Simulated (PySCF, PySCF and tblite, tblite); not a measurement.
# C7H9FO: conformers and averaged spectra, part 3 of 3

PySCF and tblite. Atoms count from 0.

### Step 12. Single-point energy, conformer 4: PBE0/def2-SVP in tetrahydrofuran

Job settings and geometry (Å):

```
{"job": {"xc": "PBE0", "basis": "def2-SVP", "solvent": "tetrahydrofuran", "kind": "sp"}, "charge": 0, "multiplicity": 1}
C     -1.657026     0.880313     0.917040
C     -1.873386    -0.055807    -0.259764
F     -1.878974     0.685716    -1.428744
C     -0.795624    -1.143471    -0.374912
C      0.583148    -0.575545    -0.406752
C      1.260182     0.101564    -1.377028
C      2.527938     0.416821    -0.828212
C      2.526185    -0.092027     0.431738
O      1.352817    -0.693315     0.698380
H     -0.696222     1.380092     0.822333
H     -1.675218     0.314656     1.843927
H     -2.439933     1.634073     0.942550
H     -2.865804    -0.524322    -0.209521
H     -0.978687    -1.710548    -1.290190
H     -0.884258    -1.811040     0.482377
H      0.896064     0.348738    -2.352645
H      3.323910     0.946850    -1.309555
H      3.266130    -0.096431     1.207133
```

Standard output:

```text
coarse grid: 15360 points
cycle   1  E = -446.2390550445  dE =  1.411e+00  |g| = 6.258e-01  |ddm| = 4.594e+00
cycle   2  E = -446.2049152853  dE =  3.414e-02  |g| = 7.846e-01  |ddm| = 1.258e+00
cycle   3  E = -446.3162833694  dE = -1.114e-01  |g| = 8.118e-02  |ddm| = 7.283e-01
cycle   4  E = -446.3175294512  dE = -1.246e-03  |g| = 3.130e-02  |ddm| = 1.012e-01
cycle   5  E = -446.3177499505  dE = -2.205e-04  |g| = 8.670e-03  |ddm| = 3.661e-02
cycle   6  E = -446.3177648843  dE = -1.493e-05  |g| = 3.831e-03  |ddm| = 1.145e-02
cycle   7  E = -446.3177682791  dE = -3.395e-06  |g| = 5.045e-04  |ddm| = 3.657e-03
final grid: 149616 points
cycle   8  E = -446.3888777485  dE = -4.100e-05  |g| = 1.116e-02  |ddm| = 4.955e-02
cycle   9  E = -446.3888511529  dE =  2.660e-05  |g| = 1.644e-02  |ddm| = 2.259e-02
cycle  10  E = -446.3889039220  dE = -5.277e-05  |g| = 1.797e-03  |ddm| = 1.317e-02
cycle  11  E = -446.3889046407  dE = -7.187e-07  |g| = 3.186e-04  |ddm| = 1.862e-03
cycle  12  E = -446.3889046590  dE = -1.833e-08  |g| = 1.425e-04  |ddm| = 4.710e-04
cycle  13  E = -446.3889046633  dE = -4.311e-09  |g| = 2.104e-05  |ddm| = 1.507e-04
cycle  14  E = -446.3889046634  dE = -8.265e-11  |g| = 1.149e-05  |ddm| = 3.476e-05
converged SCF energy = -446.3889046634
```

It took 12 s on 1 thread of Arm Neoverse V1, shared host; peak memory 0.71 GiB.

Key values: HOMO -6.35 eV, LUMO 0.46 eV; dipole 1.46 D.

### Step 13. Shieldings, conformer 5: KT2/pcSseg-1 in tetrahydrofuran

Job settings and geometry (Å):

```
{"job": {"xc": "KT2", "basis": "pcSseg-1", "solvent": "tetrahydrofuran", "kind": "nmr", "pop": false}, "charge": 0, "multiplicity": 1}
C      2.890367     0.370867    -0.382005
C      1.392842     0.605342    -0.261078
F      0.947791     1.214483    -1.420178
C      0.611552    -0.699262    -0.057866
C     -0.848774    -0.453152     0.123867
C     -1.555047     0.079684     1.162898
C     -2.910506     0.095774     0.752468
C     -2.924137    -0.425694    -0.502646
O     -1.682675    -0.760463    -0.889124
H      3.394393     1.309009    -0.600840
H      3.094267    -0.328752    -1.189171
H      3.278826    -0.032177     0.548494
H      1.167726     1.313641     0.547153
H      1.018502    -1.205327     0.819088
H      0.750344    -1.332381    -0.935781
H     -1.163479     0.413943     2.102075
H     -3.750703     0.446369     1.315735
H     -3.720048    -0.605587    -1.197324
```

Standard output:

```text
coarse grid: 15360 points
cycle   1  E = -454.1607464949  dE =  1.266e+00  |g| = 8.399e-01  |ddm| = 3.910e+00
cycle   2  E = -453.9568310130  dE =  2.039e-01  |g| = 1.371e+00  |ddm| = 1.723e+00
cycle   3  E = -454.2888963791  dE = -3.321e-01  |g| = 1.917e-01  |ddm| = 1.152e+00
cycle   4  E = -454.2961373294  dE = -7.241e-03  |g| = 6.204e-02  |ddm| = 1.854e-01
cycle   5  E = -454.2968130610  dE = -6.757e-04  |g| = 3.077e-02  |ddm| = 7.079e-02
cycle   6  E = -454.2970386454  dE = -2.256e-04  |g| = 6.167e-03  |ddm| = 3.078e-02
cycle   7  E = -454.2970461279  dE = -7.483e-06  |g| = 2.203e-03  |ddm| = 5.930e-03
final grid: 149616 points
cycle   8  E = -454.3803677461  dE = -2.935e-04  |g| = 2.553e-02  |ddm| = 9.460e-02
cycle   9  E = -454.3801616755  dE =  2.061e-04  |g| = 4.372e-02  |ddm| = 4.772e-02
cycle  10  E = -454.3804796636  dE = -3.180e-04  |g| = 3.480e-03  |ddm| = 3.100e-02
cycle  11  E = -454.3804821917  dE = -2.528e-06  |g| = 6.548e-04  |ddm| = 3.776e-03
cycle  12  E = -454.3804822800  dE = -8.840e-08  |g| = 2.540e-04  |ddm| = 7.848e-04
cycle  13  E = -454.3804822928  dE = -1.274e-08  |g| = 1.085e-04  |ddm| = 2.690e-04
cycle  14  E = -454.3804822952  dE = -2.412e-09  |g| = 2.759e-05  |ddm| = 1.012e-04
cycle  15  E = -454.3804822954  dE = -1.921e-10  |g| = 6.457e-06  |ddm| = 2.987e-05
converged SCF energy = -454.3804822954

GIAO shielding tensors (ppm)
atom      isotropic    diamagn.    paramagn.     s11        s22        s33       span
  0 C      162.277     248.046     -85.769    145.632    154.187    187.014     41.382
  1 C       86.509     244.415    -157.907     56.099     77.985    125.441     69.341
  2 F      358.995     478.781    -119.786    344.435    358.944    373.606     29.170
  3 C      144.610     252.027    -107.417    127.198    141.054    165.577     38.379
  4 C       34.249     256.571    -222.321    -32.817     38.477     97.088    129.904
  5 C       81.942     253.161    -171.219      4.851     78.989    161.986    157.134
  6 C       76.507     256.797    -180.289     -3.780     73.938    159.364    163.144
  7 C       49.202     249.966    -200.764    -14.970     55.000    107.575    122.545
  8 O       31.315     398.216    -366.901    -85.531    -48.504    227.981    313.512
  9 H       29.909      27.343       2.566     26.302     27.224     36.201      9.899
 10 H       30.228      28.805       1.424     26.655     29.172     34.859      8.204
 11 H       30.256      28.541       1.715     26.329     28.340     36.098      9.769
 12 H       26.488      32.061      -5.573     23.962     26.268     29.234      5.272
 13 H       28.497      31.899      -3.402     23.609     29.046     32.837      9.227
 14 H       28.670      31.422      -2.752     24.501     29.972     31.537      7.036
 15 H       25.070      34.328      -9.258     22.535     24.949     27.725      5.189
 16 H       24.889      31.172      -6.282     23.093     25.071     26.504      3.411
 17 H       24.088      29.312      -5.224     21.178     24.504     26.581      5.403
```

It took 24 s on 1 thread of Arm Neoverse V1, shared host; peak memory 0.89 GiB.

This run: HOMO -5.37 eV, LUMO -0.59 eV; dipole 2.48 D.

### Step 14. Single-point energy, conformer 5: PBE0/def2-SVP in tetrahydrofuran

The job, as its differences from that of step 13:

```diff
@@ -1,2 +1,2 @@
-{"job": {"xc": "KT2", "basis": "pcSseg-1", "solvent": "tetrahydrofuran", "kind": "nmr", "pop": false}, "charge": 0, "multiplicity": 1}
+{"job": {"xc": "PBE0", "basis": "def2-SVP", "solvent": "tetrahydrofuran", "kind": "sp"}, "charge": 0, "multiplicity": 1}
 C      2.890367     0.370867    -0.382005
```

Standard output:

```text
coarse grid: 15360 points
cycle   1  E = -446.2387480071  dE =  1.415e+00  |g| = 6.290e-01  |ddm| = 4.592e+00
cycle   2  E = -446.2032094725  dE =  3.554e-02  |g| = 7.927e-01  |ddm| = 1.231e+00
cycle   3  E = -446.3166350854  dE = -1.134e-01  |g| = 8.133e-02  |ddm| = 6.999e-01
cycle   4  E = -446.3179037193  dE = -1.269e-03  |g| = 3.094e-02  |ddm| = 9.847e-02
cycle   5  E = -446.3181156225  dE = -2.119e-04  |g| = 9.564e-03  |ddm| = 3.599e-02
cycle   6  E = -446.3181345612  dE = -1.894e-05  |g| = 3.704e-03  |ddm| = 1.186e-02
cycle   7  E = -446.3181376351  dE = -3.074e-06  |g| = 6.162e-04  |ddm| = 3.577e-03
final grid: 149616 points
cycle   8  E = -446.3882258922  dE = -3.383e-05  |g| = 1.085e-02  |ddm| = 3.413e-02
cycle   9  E = -446.3882016068  dE =  2.429e-05  |g| = 1.585e-02  |ddm| = 2.120e-02
cycle  10  E = -446.3882508145  dE = -4.921e-05  |g| = 1.806e-03  |ddm| = 1.250e-02
cycle  11  E = -446.3882515455  dE = -7.310e-07  |g| = 2.842e-04  |ddm| = 1.851e-03
cycle  12  E = -446.3882515598  dE = -1.438e-08  |g| = 1.341e-04  |ddm| = 3.955e-04
cycle  13  E = -446.3882515637  dE = -3.806e-09  |g| = 1.727e-05  |ddm| = 1.293e-04
cycle  14  E = -446.3882515637  dE = -4.832e-11  |g| = 9.560e-06  |ddm| = 2.963e-05
converged SCF energy = -446.3882515637
```

Run time: 12 s. Hardware: 1 thread of Arm Neoverse V1, shared host; peak memory 0.72 GiB.

Key values: HOMO -6.34 eV, LUMO 0.50 eV; dipole 2.48 D.

### Step 15. Shieldings, conformer 6: KT2/pcSseg-1 in tetrahydrofuran

Job settings and geometry (Å):

```
{"job": {"xc": "KT2", "basis": "pcSseg-1", "solvent": "tetrahydrofuran", "kind": "nmr", "pop": false}, "charge": 0, "multiplicity": 1}
C      1.922646     0.924232    -0.460660
C      1.808464    -0.322388     0.400477
F      1.645741     0.059954     1.719043
C      0.641190    -1.241327     0.002218
C     -0.681171    -0.552668     0.042507
C     -1.345887     0.195126    -0.886370
C     -2.550938     0.612424    -0.269924
C     -2.526261     0.087459     0.983899
O     -1.402232    -0.618748     1.179141
H      2.755076     1.534175    -0.118763
H      1.009047     1.509020    -0.391241
H      2.089500     0.641635    -1.495748
H      2.745204    -0.896575     0.377215
H      0.614619    -2.080860     0.699589
H      0.832867    -1.616121    -1.003482
H     -1.024512     0.414459    -1.884275
H     -3.321154     1.216727    -0.703469
H     -3.220958     0.139795     1.798187
```

Standard output:

```text
coarse grid: 15360 points
cycle   1  E = -454.1616775290  dE =  1.270e+00  |g| = 8.398e-01  |ddm| = 3.892e+00
cycle   2  E = -453.9590078546  dE =  2.027e-01  |g| = 1.368e+00  |ddm| = 1.760e+00
cycle   3  E = -454.2897764951  dE = -3.308e-01  |g| = 1.911e-01  |ddm| = 1.190e+00
cycle   4  E = -454.2968497532  dE = -7.073e-03  |g| = 6.368e-02  |ddm| = 1.857e-01
cycle   5  E = -454.2975795880  dE = -7.298e-04  |g| = 3.018e-02  |ddm| = 7.182e-02
cycle   6  E = -454.2977948388  dE = -2.153e-04  |g| = 6.469e-03  |ddm| = 3.065e-02
cycle   7  E = -454.2978033416  dE = -8.503e-06  |g| = 2.048e-03  |ddm| = 6.085e-03
final grid: 149616 points
cycle   8  E = -454.3811654700  dE = -3.134e-04  |g| = 2.532e-02  |ddm| = 9.849e-02
cycle   9  E = -454.3809606740  dE =  2.048e-04  |g| = 4.336e-02  |ddm| = 4.919e-02
cycle  10  E = -454.3812764838  dE = -3.158e-04  |g| = 3.409e-03  |ddm| = 3.245e-02
cycle  11  E = -454.3812788475  dE = -2.364e-06  |g| = 6.778e-04  |ddm| = 3.612e-03
cycle  12  E = -454.3812789530  dE = -1.055e-07  |g| = 1.567e-04  |ddm| = 7.361e-04
cycle  13  E = -454.3812789566  dE = -3.580e-09  |g| = 9.785e-05  |ddm| = 2.003e-04
cycle  14  E = -454.3812789589  dE = -2.274e-09  |g| = 2.087e-05  |ddm| = 9.696e-05
cycle  15  E = -454.3812789590  dE = -1.002e-10  |g| = 6.810e-06  |ddm| = 2.184e-05
converged SCF energy = -454.3812789590

GIAO shielding tensors (ppm)
atom      isotropic    diamagn.    paramagn.     s11        s22        s33       span
  0 C      165.365     250.770     -85.405    147.936    164.453    183.706     35.770
  1 C       93.271     243.879    -150.608     57.144     76.446    146.224     89.080
  2 F      359.312     479.057    -119.745    323.711    365.594    388.630     64.919
  3 C      146.104     250.131    -104.027    132.007    144.955    161.350     29.342
  4 C       39.060     258.532    -219.473    -24.412     41.770     99.820    124.232
  5 C       77.475     253.157    -175.682     -2.434     77.384    157.474    159.908
  6 C       77.278     255.695    -178.418     -2.692     75.099    159.427    162.119
  7 C       47.894     250.650    -202.757    -17.783     53.818    107.646    125.429
  8 O       30.393     398.842    -368.450    -90.751    -50.516    232.445    323.196
  9 H       30.176      28.168       2.008     26.112     27.671     36.745     10.633
 10 H       29.990      32.280      -2.291     24.997     31.252     33.720      8.723
 11 H       30.685      30.533       0.152     26.664     28.337     37.054     10.390
 12 H       26.307      28.785      -2.479     23.826     25.488     29.606      5.781
 13 H       28.040      29.427      -1.387     23.827     27.446     32.847      9.020
 14 H       28.722      30.949      -2.227     24.915     27.277     33.975      9.060
 15 H       25.123      34.272      -9.150     22.780     24.687     27.901      5.120
 16 H       24.902      31.238      -6.336     23.081     25.079     26.547      3.466
 17 H       23.976      29.554      -5.579     21.100     24.428     26.399      5.299
```

Run time: 24 s. Hardware: 1 thread of Arm Neoverse V1, shared host; peak memory 0.92 GiB.

In short: HOMO -5.39 eV, LUMO -0.65 eV; dipole 2.52 D.

### Step 16. Single-point energy, conformer 6: PBE0/def2-SVP in tetrahydrofuran

The job, as its differences from that of step 15:

```diff
@@ -1,2 +1,2 @@
-{"job": {"xc": "KT2", "basis": "pcSseg-1", "solvent": "tetrahydrofuran", "kind": "nmr", "pop": false}, "charge": 0, "multiplicity": 1}
+{"job": {"xc": "PBE0", "basis": "def2-SVP", "solvent": "tetrahydrofuran", "kind": "sp"}, "charge": 0, "multiplicity": 1}
 C      1.922646     0.924232    -0.460660
```

Standard output:

```text
coarse grid: 15360 points
cycle   1  E = -446.2380992096  dE =  1.421e+00  |g| = 6.299e-01  |ddm| = 4.602e+00
cycle   2  E = -446.2033680315  dE =  3.473e-02  |g| = 7.910e-01  |ddm| = 1.229e+00
cycle   3  E = -446.3160941212  dE = -1.127e-01  |g| = 8.167e-02  |ddm| = 7.005e-01
cycle   4  E = -446.3173441222  dE = -1.250e-03  |g| = 3.204e-02  |ddm| = 9.920e-02
cycle   5  E = -446.3175718579  dE = -2.277e-04  |g| = 9.283e-03  |ddm| = 3.702e-02
cycle   6  E = -446.3175892807  dE = -1.742e-05  |g| = 3.846e-03  |ddm| = 1.180e-02
cycle   7  E = -446.3175926272  dE = -3.347e-06  |g| = 5.695e-04  |ddm| = 3.635e-03
final grid: 149616 points
cycle   8  E = -446.3876931055  dE = -4.054e-05  |g| = 1.091e-02  |ddm| = 4.545e-02
cycle   9  E = -446.3876677830  dE =  2.532e-05  |g| = 1.605e-02  |ddm| = 2.144e-02
cycle  10  E = -446.3877179211  dE = -5.014e-05  |g| = 1.727e-03  |ddm| = 1.266e-02
cycle  11  E = -446.3877185891  dE = -6.680e-07  |g| = 2.991e-04  |ddm| = 1.794e-03
cycle  12  E = -446.3877186051  dE = -1.596e-08  |g| = 1.397e-04  |ddm| = 4.248e-04
cycle  13  E = -446.3877186093  dE = -4.237e-09  |g| = 2.050e-05  |ddm| = 1.433e-04
cycle  14  E = -446.3877186094  dE = -8.026e-11  |g| = 1.116e-05  |ddm| = 3.332e-05
converged SCF energy = -446.3877186094
```

Wall time 12 s (1 thread of Arm Neoverse V1, shared host); peak memory 0.68 GiB.

In short: HOMO -6.36 eV, LUMO 0.44 eV; dipole 2.53 D.

### Step 17. Boltzmann average: properties at KT2/pcSseg-1 in tetrahydrofuran

Job settings and geometry (Å):

```
{"job": {"study": "conf", "smiles": "C[C@@H](F)Cc1ccco1", "search": {"seed": 9291, "n_embed": 90, "ff_keep": 18, "window": 3.0, "nmax": 9, "temps": [250, 273.15, 298.15, 323.15, 373.15], "t_ref": 298.15, "order": 0.001}, "level": {"nmr": {"xc": "KT2", "basis": "pcSseg-1", "solvent": "tetrahydrofuran"}, "sp": {"xc": "PBE0", "basis": "def2-SVP", "solvent": "tetrahydrofuran"}}, "kind": "conf"}, "charge": 0, "multiplicity": 1}
C     -1.928373     0.822197     0.720419
C     -1.754244    -0.539216     0.069255
F     -2.959032    -0.921061    -0.497328
C     -0.688592    -0.539514    -1.034034
C      0.668272    -0.284988    -0.476376
C      1.524125     0.766546    -0.620452
C      2.667195     0.459758     0.159594
C      2.418861    -0.751907     0.721019
O      1.212681    -1.211320     0.343317
H     -2.215075     1.557056    -0.028229
H     -0.994178     1.128998     1.181759
H     -2.705127     0.776407     1.479624
H     -1.521840    -1.307846     0.817505
H     -0.927206     0.230009    -1.769082
H     -0.711239    -1.514337    -1.528524
H      1.365079     1.646338    -1.209478
H      3.545115     1.060209     0.279922
H      2.994818    -1.371012     1.379433
```

Standard output:

```text
conformer  sym    E(xTB)   E(DFT)   G(298.15 K)  weight  dipole/D
    1     C1      0.000    0.000    0.000   0.2703    2.180
    2     C1      0.194    0.243    0.129   0.2173    1.952
    3     C1      0.671    0.387    0.171   0.2024    1.603
    4     C1      0.586    0.099    0.144   0.2121    1.460
    5     C1      1.271    0.978    0.940   0.0553    2.484
    6     C1      1.419    0.860    1.093   0.0427    2.525

mean shielding (ppm) by class
class atoms           250 K   273.15 K   298.15 K   323.15 K   373.15 K
  0 C  0            163.533    163.518    163.504    163.493    163.475
  1 C  1             91.066     91.033     91.002     90.974     90.928
  2 F  2            360.144    360.086    360.032    359.986    359.913
  3 C  3            144.902    144.905    144.908    144.911    144.916
  4 C  4             37.277     37.259     37.241     37.225     37.198
  5 C  5             79.177     79.193     79.209     79.222     79.245
  6 C  6              76.98     76.975     76.971     76.967     76.961
  7 C  7             47.838     47.855     47.871     47.884     47.907
  8 O  8             34.729     34.679     34.631     34.588     34.514
  9 H  9,10,11       30.326     30.322     30.319     30.316      30.31
 10 H  12             26.45     26.454     26.458     26.461     26.466
 11 H  13            28.504     28.502       28.5     28.498     28.496
 12 H  14            28.336     28.343      28.35     28.355     28.365
 13 H  15            25.103     25.102     25.102     25.102     25.101
 14 H  16            24.961      24.96     24.959     24.958     24.956
 15 H  17            24.005     24.006     24.007     24.008     24.009
```

The search (ETKDG and KDG, MMFF94s, GFN2-xTB) embedded 90 structures, kept 6 distinct ones after the force field and 6 after xTB; 6 were carried on (window 3.0 kcal/mol at the search's own energies). Energies: PBE0/def2-SVP in tetrahydrofuran with D3(BJ).

The conformers at 298 K:

```csv
no.,group,mirror pair,ΔE xTB,ΔE DFT,ΔG,weight (%),μ (D),F2–C1–C3–C4 (°),C1–C3–C4–O8 (°),"A, B, C (GHz)"
1,C1,no,0.00,0.00,0.00,27.0,2.18,-174,66,"4.07, 0.90, 0.86"
2,C1,no,0.19,0.24,0.13,21.7,1.95,-169,-89,"4.08, 0.92, 0.83"
3,C1,no,0.67,0.39,0.17,20.2,1.60,-65,-94,"4.15, 0.94, 0.84"
4,C1,no,0.59,0.10,0.14,21.2,1.46,67,106,"3.29, 1.11, 1.01"
5,C1,no,1.27,0.98,0.94,5.5,2.48,-62,106,"4.22, 0.91, 0.87"
6,C1,no,1.42,0.86,1.09,4.3,2.52,64,-92,"3.24, 1.13, 1.01"
```

Energies in kcal/mol. ΔG holds xTB vibrations and rotation, symmetry numbers and mirror pairs.

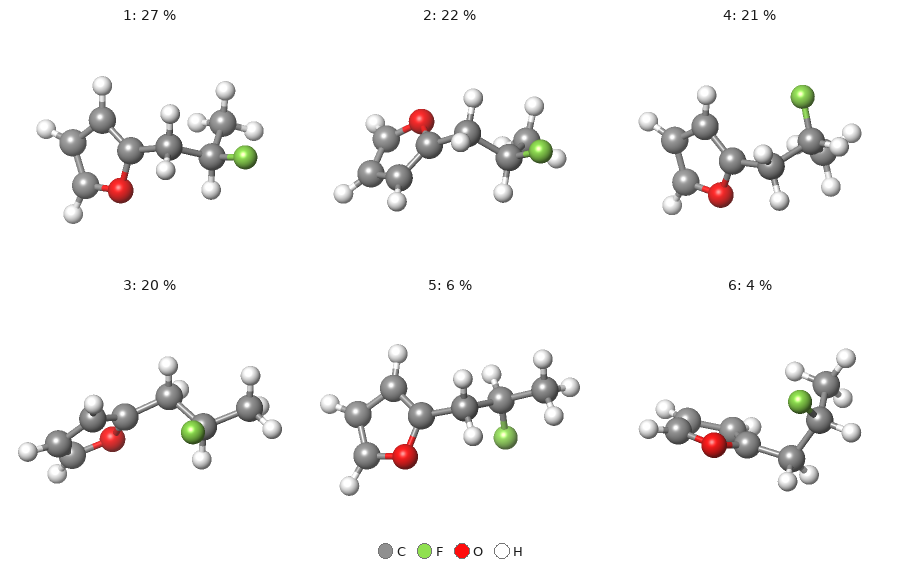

Conformers, most populated first.

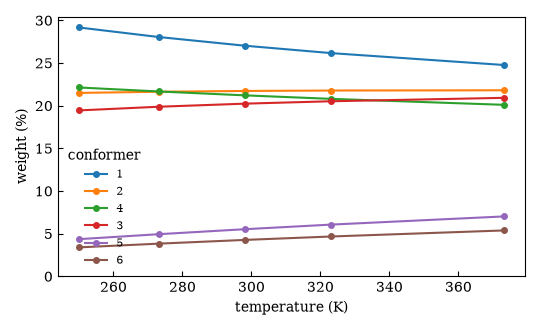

Weights against temperature.

How the weights hang on the way they are made:

```
                                  scheme    1   2   4   3   5   6  mean μ (D)
                         DFT free energy   27  22  21  20   6   4        1.89
            DFT energy, symmetry counted   29  19  24  15   6   7        1.91
                        DFT energy alone   29  19  24  15   6   7        1.91
            xTB energy, symmetry counted   38  27  14  12   4   3        1.97
                         xTB free energy   35  30  12  16   4   2        1.95
                   lowest conformer only  100   0   0   0   0   0        2.18
                           equal weights   17  17  17  17  17  17        2.03
conformers found from three starts alone   73   0   0   0  15  12        2.27
```

Shifts against references run at the same level ($^{1}$H TMS 31.60, $^{13}$C TMS 186.3 ppm of shielding), by class of atoms, at 298 K:

```csv
atoms,environment,no. 1,no. 2,no. 4,average
C4,substituted aromatic carbon next to the ring oxygen,148.6,148.1,149.0,149.1
C7,aromatic CH next to the ring oxygen,139.3,138.9,137.9,138.4
C6,aromatic CH,108.8,109.6,109.7,109.3
C5,aromatic CH,107.4,106.9,107.5,107.1
C1,sp3 CH bonded to F,94.4,97.4,94.1,95.3
C3,sp3 CH2 on an aromatic ring,41.9,41.7,40.5,41.4
C0,methyl carbon,22.5,23.5,21.4,22.8
H17,hydrogen on an aromatic CH next to the ring oxygen,7.63,7.57,7.61,7.59
H16,hydrogen on an aromatic CH,6.58,6.66,6.70,6.64
H15,hydrogen on an aromatic CH,6.45,6.52,6.54,6.50
H12,hydrogen on an sp3 CH bonded to F,5.36,4.92,5.34,5.14
H14,hydrogen on an sp3 CH2 on an aromatic ring,3.61,3.48,2.96,3.25
H13,hydrogen on an sp3 CH2 on an aromatic ring,2.86,2.95,3.57,3.10
"H9, H10, H11",hydrogen on a methyl carbon,1.23,1.37,1.05,1.28
F2,fluorine on an sp3 carbon,361.5 (σ),351.1 (σ),366.1 (σ),360.0 (σ)
O8,aromatic ring oxygen,38.7 (σ),34.1 (σ),29.6 (σ),34.6 (σ)
```

Effective distances for nuclear Overhauser effects, ⟨r⁻⁶⟩^(−1/6) over all pairs of two classes (Å): H13···H14 1.78; H12···H14 2.58; H9···H12 2.62; H12···H13 2.69; H15···H16 2.71; H16···H17 2.72; H9···H13 2.98; H13···H15 3.10.

### Step 18. Outcome

What follows sums up all 3 parts.

```
                                                  quantity                                                value
                                                conformers  6; the first in weight is no. 1 (C1), 27 % at 298 K
                                   root-mean-square dipole                                               1.92 D
averaged $^{13}$C shifts (KT2/pcSseg-1 in tetrahydrofuran)     149.1, 138.4, 109.3, 107.1, 95.3, 41.4, 22.8 ppm
 averaged $^{1}$H shifts (KT2/pcSseg-1 in tetrahydrofuran)         7.59, 6.64, 6.50, 5.14, 3.25, 3.10, 1.28 ppm
```

What this shows: At 298 K conformer 1 holds 27 % of the ensemble (29 % at 250 K, 25 % at 373 K). Among conformers over 5 %, H13 differs by 0.71 ppm, while the average moves by 0.01 ppm from 250 to 373 K.
